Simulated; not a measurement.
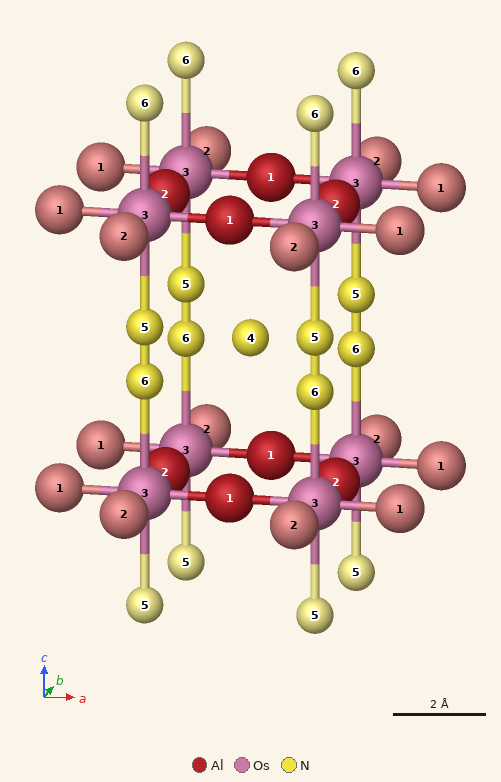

The input geometry (ball-and-stick view of the cell of the calculation, seen slightly off an axis; neighbours outside the cell are drawn fainter; atoms are numbered from 1 in the order of the input). An atom can appear more than once, as a periodic image.

Run report: Al₂OsN₃, geometry relaxation (part 1 of 3)

Al₂OsN₃ (P4/mmm, 6 atoms in the cell), computed with DFT PBE, scalar-relativistic, plane waves, PAW, spin-polarised.

The structure was made by a generator, so it may or may not be a known phase. Figures and captions count atoms from 1; the log counts them from 0 in places.

## Input
```yaml
crystal:
  lattice:
    - [3.81471127, 0.0, 0.0]
    - [0.0, 3.81471127, 0.0]
    - [0.0, 0.0, 6.25565864]
  atoms:
    - { symbol: Al, position: [0.5, 0.0, 0.0] }
    - { symbol: Al, position: [0.0, 0.5, 0.0] }
    - { symbol: Os, position: [0.0, 0.0, 0.0], spin: 1.0 }
    - { symbol: "N", position: [0.5, 0.5, 0.5] }
    - { symbol: "N", position: [0.0, 0.0, 0.59765775] }
    - { symbol: "N", position: [0.0, 0.0, 0.40234225] }
basis:
  ecutwfc: 420
kpoints:
  mp_grid: { grid: [4, 4, 4] }
hamiltonian:
  xc: pbe
scf:
  occupations: { method: gaussian, width: 0.1 }
  lower_state_search: "off"
output:
  forces: true
  stress: true
  eigenvalues: true
  populations: true
magnetization:
  spin_polarized: true
relax:
  adjacent_minimum: "off"
  f_tol: 0.04
  max_steps: 70
  cell: { stress_tol: 0.4 }
```

Run as:
```bash
dft run input.yaml --threads 1 --pin off --max-ram 2560MiB --backend cpu --events-out ev --progress --plain --runs-dir out
```

## What the program printed
```
Engine: dft, x86_64-unknown-linux-gnu
Pseudopotentials: kind: paw
Pseudopotential: Al, paw, valence charge 3, recommended cutoff 420 eV (normal), Al.paw
Pseudopotential: Os, paw, valence charge 16, recommended cutoff 420 eV (normal), Os.paw
Pseudopotential: N, paw, valence charge 5, recommended cutoff 420 eV (normal), N.paw
Functional definition: PBE
  parameter kappa = 0.804
  parameter beta = 0.06672455060314922
  exchange = pbe_x(kappa = kappa, mu = beta*pi^2/3)
  correlation = pbe_c(beta = beta)
Crystal: 6 atoms, lattice volume = 91.032 Å³
Basis set: ecut = 420 eV, 1789 PW (Γ), exchange–correlation on 54×54×90 points (8 copies of the dense FFT grid, shifted against one another)
Bands: 25, of which v1, the nominal top of the filled ones, is band 19 counted from 1 (18 counted from 0)
Symmetry: 16 space group operations
Space group: P4/mmm (ITA 123), of the structure as read, at distance tolerance 4.5e-5 Å
Magnetic group: BNS 123.339 (UNI 999), of the structure as read, at distance tolerance 4.5e-5 Å
k-points: 18 of 64
Non-local potential: Al, projectors of the file, l = 0: 2, l = 1: 2, l = 2: 1
Non-local potential: Os, projectors of the file, l = 0: 3, l = 1: 2, l = 2: 2, l = 3: 1
Non-local potential: N, projectors of the file, l = 0: 2, l = 1: 2, l = 2: 1
PAW form: soft (Blöchl's): semilocal exchange-correlation on the pseudo side does not see the compensation charge
PAW one-centre angular grid: Al, 110 points (default); XC on 64 Gauss nodes
PAW one-centre angular grid: Os, 590 points (default); XC on 64 Gauss nodes
PAW one-centre angular grid: N, 110 points (default); XC on 64 Gauss nodes
Starting moments: Σ|m| = 1 μB on 1 of 6 sites
Initial wavefunctions: pseudopotential atomic-orbital guess
Functional: x = pbe(κ = 0.804, μ = 0.2195149727645171), c = pbe(β = 0.06672455060314922)
SCF iter   1: F=—  HF=-13614.213781 eV  |F-HF|=—  |Δ(HF+E_count)|=         —  Δρ=1.24e-1 (↑9.97e-2 ↓1.24e-1)  dr2=1.58e2  dr2_m=3.86e-1  M=0.159 μB ∫|m|=0.159 μB  β_m=0.30  ethr=3.10e-3  ⟨swp⟩=7.8  Hψ=5124  notcnv=0
preconditioner: auto → Kerker (q_TF=auto, 2.348 Å⁻¹)  [metal: Δε(μ)=0.072 eV  Ē_g=10.277 eV  σ=0.100 eV  W_gap=0.35  n_scr=20 (ndim 8)  ℏωp=21.0 eV  f_vac=0.000  D(μ)=2.53/eV (n_scr^D=16)]
spin=Collinear: Kerker preconditioning applied to the charge; magnetization (m = ρ↑ − ρ↓) channel mixes plain (no charge-response kernel on spin).
SCF iter   2: F=—  HF=-13597.854550 eV  |F-HF|=—  |Δ(HF+E_count)|=    1.64e1  Δρ=6.58e-2 (↑5.28e-2 ↓6.58e-2)  dr2=3.57e1  dr2_m=1.86e-1  M=0.043 μB ∫|m|=0.124 μB  β_m=0.30  ethr=3.10e-3  ⟨swp⟩=3.4  Hψ=2210  notcnv=0  defer=62
SCF iter   3: F=—  HF=-13593.143625 eV  |F-HF|=—  |Δ(HF+E_count)|=    4.71e0  Δρ=3.45e-2 (↑2.98e-2 ↓3.45e-2)  dr2=1.12e1  dr2_m=8.62e-2  M=0.097 μB ∫|m|=0.140 μB  β_m=0.30  ethr=3.10e-3  ⟨swp⟩=3.3  Hψ=2067  notcnv=0  defer=37
SCF iter   4: F=—  HF=-13591.036155 eV  |F-HF|=—  |Δ(HF+E_count)|=    2.11e0  Δρ=2.37e-2 (↑2.37e-2 ↓2.06e-2)  dr2=2.48e0  dr2_m=4.71e-2  M=0.032 μB ∫|m|=0.135 μB  β_m=0.30  ethr=3.10e-3  ⟨swp⟩=3.2  Hψ=2024  notcnv=0  defer=22
SCF iter   5: F=—  HF=-13590.578587 eV  |F-HF|=—  |Δ(HF+E_count)|=   4.58e-1  Δρ=2.88e-2 (↑2.74e-2 ↓2.88e-2)  dr2=6.56e0  dr2_m=2.92e-2  M=-0.039 μB ∫|m|=0.159 μB  β_m=0.30  ethr=3.10e-3  ⟨swp⟩=2.2  Hψ=1891  notcnv=0  defer=31
SCF iter   6: F=—  HF=-13590.455658 eV  |F-HF|=—  |Δ(HF+E_count)|=   1.23e-1  Δρ=3.21e-2 (↑2.72e-2 ↓3.21e-2)  dr2=5.41e0  dr2_m=2.32e-2  M=-0.066 μB ∫|m|=0.274 μB  β_m=0.30  ethr=3.10e-3  ⟨swp⟩=2.1  Hψ=1330  notcnv=0  defer=31
SCF iter   7: F=—  HF=-13590.417777 eV  |F-HF|=—  |Δ(HF+E_count)|=   3.79e-2  Δρ=2.44e-2 (↑2.44e-2 ↓1.72e-2)  dr2=3.51e0  dr2_m=5.04e-2  M=-0.315 μB ∫|m|=0.411 μB  β_m=0.30  ethr=3.10e-3  ⟨swp⟩=2.2  Hψ=1544  notcnv=0  defer=40
SCF iter   8: F=—  HF=-13590.330724 eV  |F-HF|=—  |Δ(HF+E_count)|=   8.71e-2  Δρ=2.54e-2 (↑2.54e-2 ↓1.06e-2)  dr2=1.84e0  dr2_m=9.97e-2  M=-0.498 μB ∫|m|=0.638 μB  β_m=0.30  ethr=3.10e-3  ⟨swp⟩=1.8  Hψ=1200  notcnv=0  defer=28
SCF iter   9: F=—  HF=-13590.327683 eV  |F-HF|=—  |Δ(HF+E_count)|=   3.04e-3  Δρ=2.47e-2 (↑2.47e-2 ↓1.97e-2)  dr2=1.19e-1  dr2_m=4.00e-1  M=-1.017 μB ∫|m|=1.175 μB  β_m=0.30  ethr=3.10e-3  ⟨swp⟩=1.1  Hψ=922  notcnv=0  defer=28
SCF iter  10: F=—  HF=-13590.521620 eV  |F-HF|=—  |Δ(HF+E_count)|=   1.94e-1  Δρ=3.57e-2 (↑3.48e-2 ↓3.57e-2)  dr2=6.48e-3  dr2_m=1.04e0  M=-1.801 μB ∫|m|=1.931 μB  β_m=0.30  ethr=3.23e-4  ⟨swp⟩=1.5  Hψ=1255  notcnv=0  defer=28
SCF iter  11: F=—  HF=-13590.906113 eV  |F-HF|=—  |Δ(HF+E_count)|=   3.84e-1  Δρ=3.54e-2 (↑3.30e-2 ↓3.54e-2)  dr2=1.24e-2  dr2_m=9.70e-1  M=-2.157 μB ∫|m|=2.294 μB  β_m=0.30  ethr=1.75e-5  ⟨swp⟩=2.3  Hψ=1620  notcnv=0  defer=28
Mixer restart at iter 11: flushing history
spin-set hold released at iteration 11 (site moments contracting): the magnetisation degrees of freedom join the quasi-Newton model from the next iteration; the mixer history was flushed
SCF iter  12: F=—  HF=-13591.221669 eV  |F-HF|=—  |Δ(HF+E_count)|=   3.16e-1  Δρ=2.87e-2 (↑2.87e-2 ↓2.72e-2)  dr2=8.20e-2  dr2_m=6.40e-1  M=-2.269 μB ∫|m|=2.436 μB  β_m=0.65  ethr=1.75e-5  ⟨swp⟩=2.0  Hψ=1520  notcnv=0  defer=29
SCF iter  13: F=—  HF=-13591.689993 eV  |F-HF|=—  |Δ(HF+E_count)|=   4.68e-1  Δρ=1.21e-2 (↑4.50e-3 ↓1.21e-2)  dr2=1.91e-1  dr2_m=2.62e-2  M=-2.252 μB ∫|m|=2.562 μB  β_m=0.65  ethr=1.75e-5  ⟨swp⟩=3.3  Hψ=2221  notcnv=0  defer=30
SCF iter  14: F=—  HF=-13591.701061 eV  |F-HF|=—  |Δ(HF+E_count)|=   1.11e-2  Δρ=6.66e-3 (↑6.66e-3 ↓3.44e-3)  dr2=1.33e-1  dr2_m=1.38e-2  M=-2.512 μB ∫|m|=2.732 μB  β_m=0.76  ethr=1.75e-5  ⟨swp⟩=2.4  Hψ=1852  notcnv=0  defer=32
SCF iter  15: F=—  HF=-13591.704775 eV  |F-HF|=—  |Δ(HF+E_count)|=   3.71e-3  Δρ=5.73e-3 (↑5.73e-3 ↓3.17e-3)  dr2=1.16e-1  dr2_m=7.78e-3  M=-2.561 μB ∫|m|=2.712 μB  β_m=0.73  ethr=1.75e-5  ⟨swp⟩=2.0  Hψ=1491  notcnv=0  defer=34
SCF iter  16: F=—  HF=-13591.696767 eV  |F-HF|=—  |Δ(HF+E_count)|=   8.01e-3  Δρ=2.73e-3 (↑2.73e-3 ↓1.23e-3)  dr2=2.72e-2  dr2_m=1.43e-3  M=-2.555 μB ∫|m|=2.693 μB  β_m=0.70  ethr=1.75e-5  ⟨swp⟩=2.0  Hψ=1375  notcnv=0  defer=36
SCF iter  17: F=—  HF=-13591.694109 eV  |F-HF|=—  |Δ(HF+E_count)|=   2.66e-3  Δρ=5.30e-4 (↑5.30e-4 ↓4.32e-4)  dr2=1.16e-3  dr2_m=1.04e-4  M=-2.539 μB ∫|m|=2.684 μB  β_m=0.81  ethr=1.75e-5  ⟨swp⟩=2.3  Hψ=1490  notcnv=0  defer=34
SCF iter  18: F=—  HF=-13591.694444 eV  |F-HF|=—  |Δ(HF+E_count)|=   3.35e-4  Δρ=8.08e-4 (↑8.08e-4 ↓1.38e-4)  dr2=9.19e-4  dr2_m=1.44e-4  M=-2.526 μB ∫|m|=2.673 μB  β_m=0.90  ethr=3.15e-6  ⟨swp⟩=2.0  Hψ=1279  notcnv=0  defer=34
SCF iter  19: F=—  HF=-13591.694501 eV  |F-HF|=—  |Δ(HF+E_count)|=   5.68e-5  Δρ=4.18e-4 (↑4.18e-4 ↓8.91e-5)  dr2=2.02e-4  dr2_m=4.20e-5  M=-2.536 μB ∫|m|=2.678 μB  β_m=0.95  ethr=2.48e-6  ⟨swp⟩=1.5  Hψ=975  notcnv=0  defer=34
SCF iter  20: F=—  HF=-13591.694578 eV  |F-HF|=—  |Δ(HF+E_count)|=   7.67e-5  Δρ=1.78e-4 (↑1.78e-4 ↓1.78e-4)  dr2=1.02e-5  dr2_m=2.37e-5  M=-2.552 μB ∫|m|=2.688 μB  β_m=0.98  ethr=5.46e-7  ⟨swp⟩=2.1  Hψ=1370  notcnv=0  defer=34
SCF iter  21: F=—  HF=-13591.694166 eV  |F-HF|=—  |Δ(HF+E_count)|=   4.12e-4  Δρ=2.13e-4 (↑2.13e-4 ↓1.36e-4)  dr2=2.04e-5  dr2_m=2.44e-5  M=-2.565 μB ∫|m|=2.697 μB  β_m=0.98  ethr=2.74e-8  ⟨swp⟩=2.6  Hψ=1572  notcnv=0  defer=35
SCF iter  22: F=—  HF=-13591.694327 eV  |F-HF|=—  |Δ(HF+E_count)|=   1.61e-4  Δρ=2.28e-4 (↑2.28e-4 ↓9.44e-5)  dr2=4.48e-5  dr2_m=1.98e-5  M=-2.594 μB ∫|m|=2.719 μB  β_m=0.09  ethr=2.74e-8  ⟨swp⟩=3.1  Hψ=1969  notcnv=0  defer=35
SCF iter  23: F=—  HF=-13591.694382 eV  |F-HF|=—  |Δ(HF+E_count)|=   5.54e-5  Δρ=1.43e-4 (↑1.43e-4 ↓1.03e-4)  dr2=1.66e-6  dr2_m=1.19e-5  M=-2.608 μB ∫|m|=2.729 μB  β_m=0.38  ethr=2.74e-8  ⟨swp⟩=2.5  Hψ=1567  notcnv=0  defer=35
SCF iter  24: F=—  HF=-13591.694456 eV  |F-HF|=—  |Δ(HF+E_count)|=   7.32e-5  Δρ=1.98e-4 (↑1.80e-4 ↓1.98e-4)  dr2=1.18e-4  dr2_m=1.06e-5  M=-2.661 μB ∫|m|=2.773 μB  β_m=0.81  ethr=4.49e-9  ⟨swp⟩=4.0  Hψ=2576  notcnv=0  defer=35  recentre
SCF iter  25: F=—  HF=-13591.694445 eV  |F-HF|=—  |Δ(HF+E_count)|=   1.07e-5  Δρ=9.51e-5 (↑5.49e-5 ↓9.51e-5)  dr2=2.80e-6  dr2_m=4.51e-6  M=-2.625 μB ∫|m|=2.743 μB  β_m=0.76  ethr=4.49e-9  ⟨swp⟩=3.8  Hψ=2362  notcnv=0  defer=35
SCF iter  26: F=—  HF=-13591.694472 eV  |F-HF|=—  |Δ(HF+E_count)|=   2.74e-5  Δρ=3.09e-5 (↑1.76e-5 ↓3.09e-5)  dr2=7.23e-7  dr2_m=4.02e-7  M=-2.640 μB ∫|m|=2.755 μB  β_m=0.88  ethr=4.49e-9  ⟨swp⟩=3.1  Hψ=2131  notcnv=0  defer=35
iter 27 did not close the SCF: its close was put off for a magnetic moment that had not settled (scf_convergence_deferred on its scf_iter line)
SCF iter  27: F=-13591.694474 eV  HF=-13591.694474 eV  |F-HF|=6.14e-9  |Δ(HF+E_count)|=   2.05e-6  Δρ=5.96e-6 (↑2.78e-6 ↓5.96e-6)  dr2=2.58e-8  dr2_m=1.32e-8  M=-2.644 μB ∫|m|=2.759 μB  β_m=0.94  ethr=2.70e-10  ⟨swp⟩=8.3  Hψ=5243  notcnv=0
SCF iter  28: F=-13591.694475 eV  HF=-13591.694475 eV  |F-HF|=1.27e-11  |Δ(HF+E_count)|=   6.83e-8  Δρ=5.84e-7 (↑5.84e-7 ↓4.55e-7)  dr2=7.09e-10  dr2_m=1.09e-10  M=-2.645 μB ∫|m|=2.759 μB  ethr=6.97e-11  ⟨swp⟩=2.1  Hψ=3142  notcnv=0
SCF 1 converged in 28 iterations: F = -13591.694475 eV  dr2 = 7.09e-10
  greatest PAW one-centre occupation: 1.006 electrons in one spin orbital (limit 2), on the Os atom at site 2 (counted from 0), in its partial waves of l = 1
relax step   1: F+E_penalty+E_count = -13591.69447453 eV  Δ(F+E_penalty+E_count) = +0.000e0 eV  max|allowed force component| = 7.882e0 eV/Å  Δτ_max = 0.0000 Å  P = +56.607 GPa  Ω = 91.032 Å³  (28 SCF iters, dr2 threshold 1.00e-7 eV, accepted)
Crystal: 6 atoms, lattice volume = 99.578 Å³
Basis set: ecut = 420 eV, 1949 PW (Γ), exchange–correlation on 54×54×90 points (8 copies of the dense FFT grid, shifted against one another)
Initial density: handed on by an earlier stage of this run
Starting moments: Σ|m| = 1 μB on 1 of 6 sites; this step starts from the density that it was given
Initial wavefunctions: those handed on with the density
```

The PBE cell relaxation behind this (6 atoms in its input) took 2.6 min (wall time) on one thread of Intel Xeon Platinum 8259CL (Skylake/Cascade Lake), with a peak memory of 0.57 GiB. The host was shared with other jobs. The program was a development build.
